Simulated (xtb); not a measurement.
# Si2SbH6Cl (SMILES [SiH3][Sb]([SiH3])[Cl]): GFN0-xTB

What is the vertical singlet–triplet gap of Si2SbH6Cl at GFN0-xTB? 

The results are computed with xtb 6.7.1.

13 further runs of the same task are left out: 13 set aside as unsound or not needed.

## (1) The molecule

The species is Si2SbH6Cl (10 atoms), meant as a singlet with charge 0. SMILES: `[SiH3][Sb]([SiH3])[Cl]`. Geometry: relaxed at PBE0-D4/def2-TZVP.

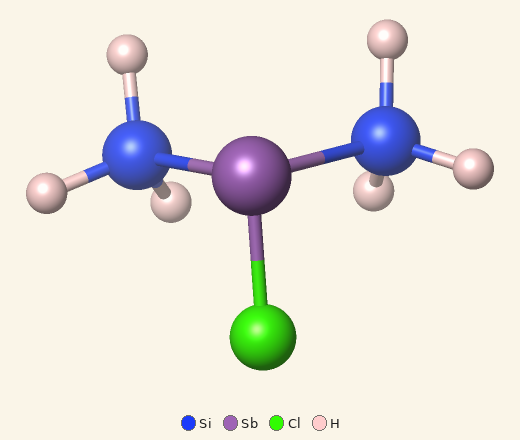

Viewed from a chosen angle; silicon blue, antimony purple, chlorine green, hydrogen pink.

## (2) Energy and forces at GFN0-xTB

coord reads:

```
$coord
     -2.334378681750      2.306599707718     -1.110781016055  si
      0.933902650790     -0.838849426721     -2.893548642027  sb
      2.774117950951     -1.429766785892      1.580566930637  si
     -1.854955163933     -4.338433236916     -2.457021907238  cl
     -4.350149538889      2.711001098388     -3.020916182827  h
     -3.449695040504      1.330178219124      1.270651846198  h
     -1.021585942973      4.746236134610     -0.621908867614  h
      0.717340036908     -1.713414677198      3.466702575626  h
      4.416100980638     -3.705374985166      1.599842137108  h
      4.326338989718      0.835258947085      2.192271277178  h
$end
```

Launch:

```console
$ xtb coord --grad --gfn 0 --json --parallel 1 | tee xtb.out
```

What it wrote:

```text
* xtb version 6.7.1
[...]
          :  # basis functions                  52          :
[...]
          :  # electrons                        26          :
[...]
 Zeroth order Hamiltonian       ...        0 min,  0.001 sec ( 12.766%)
[...]
         ::                     SUMMARY                     ::
         :::::::::::::::::::::::::::::::::::::::::::::::::::::
         :: total energy             -13.938590217796 Eh    ::
         :: gradient norm              0.031042976848 Eh/a0 ::
         :: HOMO-LUMO gap              2.688419527811 eV    ::
         ::.................................................::
         :: H0 energy                -13.927453761479 Eh    ::
         :: repulsion energy           0.067779823086 Eh    ::
         :: electrostat energy        -0.075692649813 Eh    ::
         :: -> Gsolv                   0.000000000000 Eh    ::
         ::    -> Gsasa                0.000000000000 Eh    ::
         ::    -> Gshift               0.000000000000 Eh    ::
         :: dispersion energy         -0.003223629589 Eh    ::
         :: short-range corr.          0.000000000000 Eh    ::
         :: add. restraining           0.000000000000 Eh    ::
         :: total charge              -0.000000000000 e     ::
         :::::::::::::::::::::::::::::::::::::::::::::::::::::
[...]
        13        2.0000           -0.3843086             -10.4576 (HOMO)
        14                         -0.2855110              -7.7692 (LUMO)
[...]
     #   Z          covCN         q      C6AA      α(0)
     1  14          3.650     0.405   140.947    21.969
     2  51          2.645     0.116   413.605    38.314
     3  14          3.650     0.405   140.947    21.968
     4  17          0.815    -0.313   107.034    15.814
     5   1          0.912    -0.095     5.407     3.637
     6   1          0.912    -0.097     5.459     3.655
     7   1          0.910    -0.115     6.110     3.867
     8   1          0.912    -0.097     5.460     3.655
     9   1          0.912    -0.095     5.406     3.637
    10   1          0.910    -0.115     6.110     3.867
[...]
     #   Z sym  total        # sym  WBO       # sym  WBO       # sym  WBO
 ---------------------------------------------------------------------------
     1  14      3.699 --     2      0.915     7      0.873     5      0.873
                             6      0.872     3      0.115
     2  51      2.942 --     4      0.981     3      0.915     1      0.915
     3  14      3.699 --     2      0.915    10      0.873     9      0.873
                             8      0.872     1      0.115
     4  17      1.066 --     2      0.981
     5   1      0.908 --     1      0.873
     6   1      0.908 --     1      0.872
     7   1      0.907 --     1      0.873
     8   1      0.908 --     3      0.872
     9   1      0.908 --     3      0.873
    10   1      0.907 --     3      0.873
 ---------------------------------------------------------------------------
[...]
          | TOTAL ENERGY              -13.938590217796 Eh   |
          | GRADIENT NORM               0.031042976848 Eh/α |
          | HOMO-LUMO GAP               2.688419527811 eV   |
           -------------------------------------------------
[...]
```

Standard error:

```text
normal termination of xtb
```

Run time: 0.036 s. Hardware: 1 thread of Arm Neoverse N1, shared host.

## (3) The triplet

in.coord reads:

```
$coord angs
    -1.2353000     1.2206000    -0.5878000  Si
     0.4942000    -0.4439000    -1.5312000  Sb
     1.4680000    -0.7566000     0.8364000  Si
    -0.9816000    -2.2958000    -1.3002000  Cl
    -2.3020000     1.4346000    -1.5986000  H
    -1.8255000     0.7039000     0.6724000  H
    -0.5406000     2.5116000    -0.3291000  H
     0.3796000    -0.9067000     1.8345000  H
     2.3369000    -1.9608000     0.8466000  H
     2.2894000     0.4420000     1.1601000  H
$end
```

Launch:

```console
$ xtb in.coord --gfn 0 --grad -c 0 --uhf 2 | tee in.out
```

What it wrote:

```text
* xtb version 6.7.1
[...]
          :  # basis functions                  52          :
[...]
          :  # electrons                        26          :
[...]
 Zeroth order Hamiltonian       ...        0 min,  0.001 sec (  8.453%)
[...]
         ::                     SUMMARY                     ::
         :::::::::::::::::::::::::::::::::::::::::::::::::::::
         :: total energy             -13.839949317737 Eh    ::
         :: gradient norm              0.073238422842 Eh/a0 ::
         :: HOMO-LUMO gap              0.910085014655 eV    ::
         ::.................................................::
         :: H0 energy                -13.828812861422 Eh    ::
         :: repulsion energy           0.067779823088 Eh    ::
         :: electrostat energy        -0.075692649814 Eh    ::
         :: -> Gsolv                   0.000000000000 Eh    ::
         ::    -> Gsasa                0.000000000000 Eh    ::
         ::    -> Gshift               0.000000000000 Eh    ::
         :: dispersion energy         -0.003223629589 Eh    ::
         :: short-range corr.          0.000000000000 Eh    ::
         :: add. restraining           0.000000000000 Eh    ::
         :: total charge               0.000000000000 e     ::
         :::::::::::::::::::::::::::::::::::::::::::::::::::::
[...]
        14        1.0000           -0.2855110              -7.7692 (HOMO)
        15                         -0.2520660              -6.8591 (LUMO)
[...]
     #   Z          covCN         q      C6AA      α(0)
     1  14          3.650     0.405   140.947    21.969
     2  51          2.645     0.116   413.605    38.314
     3  14          3.650     0.405   140.947    21.968
     4  17          0.815    -0.313   107.034    15.814
     5   1          0.912    -0.095     5.407     3.637
     6   1          0.912    -0.097     5.459     3.655
     7   1          0.910    -0.115     6.110     3.867
     8   1          0.912    -0.097     5.460     3.655
     9   1          0.912    -0.095     5.406     3.637
    10   1          0.910    -0.115     6.110     3.867
[...]
     #   Z sym  total        # sym  WBO       # sym  WBO       # sym  WBO
 ---------------------------------------------------------------------------
     1  14      3.725 --     5      0.871     6      0.868     7      0.864
                             2      0.856     3      0.178
     2  51      2.720 --     4      0.889     1      0.856     3      0.856
     3  14      3.725 --     9      0.871     8      0.868    10      0.864
                             2      0.856     1      0.178
     4  17      1.047 --     2      0.889
     5   1      0.907 --     1      0.871
     6   1      0.910 --     1      0.868
     7   1      0.908 --     1      0.864
     8   1      0.910 --     3      0.868
     9   1      0.907 --     3      0.871
    10   1      0.908 --     3      0.864
 ---------------------------------------------------------------------------
[...]
          | TOTAL ENERGY              -13.839949317737 Eh   |
          | GRADIENT NORM               0.073238422842 Eh/α |
          | HOMO-LUMO GAP               0.910085014655 eV   |
           -------------------------------------------------
[...]
```

Standard error:

```text
normal termination of xtb
```

It took 0.052 s on 1 thread of Arm Neoverse N1, shared host.

## (4) Results

At GFN0-xTB:

| quantity | value |
| --- | --- |
| singlet: total energy | -13.93859 Eh |
| singlet: dipole moment | 4.00 D |
| singlet: HOMO energy | -10.46 eV |
| singlet: LUMO energy | -7.77 eV |
| singlet: HOMO–LUMO gap | 2.69 eV |
| singlet: dispersion energy | -8.46 kJ/mol |
| singlet: largest force on an atom | 0.598 eV/Å |
| singlet: mean polarisability (D4 model) | 120.4 bohr³ |
| triplet: total energy | -13.83995 Eh |
| triplet: dipole moment | 4.36 D |
| triplet: HOMO energy (partly filled) | -7.77 eV |
| triplet: LUMO energy | -6.86 eV |
| triplet: dispersion energy | -8.46 kJ/mol |
| triplet: largest force on an atom | 2.541 eV/Å |
| triplet: mean polarisability (D4 model) | 120.4 bohr³ |
| vertical energy of the triplet above the singlet | 2.684 eV |

What this shows: The method runs without spin polarisation, so open shells lack the exchange term that lowers high spin: such gaps come out too high and can have the wrong sign. The largest force (singlet) is 0.60 eV/Å: the shape isn't a stationary point for this species at this level. At this shape the triplet lies 2.68 eV (62 kcal/mol) above the singlet.
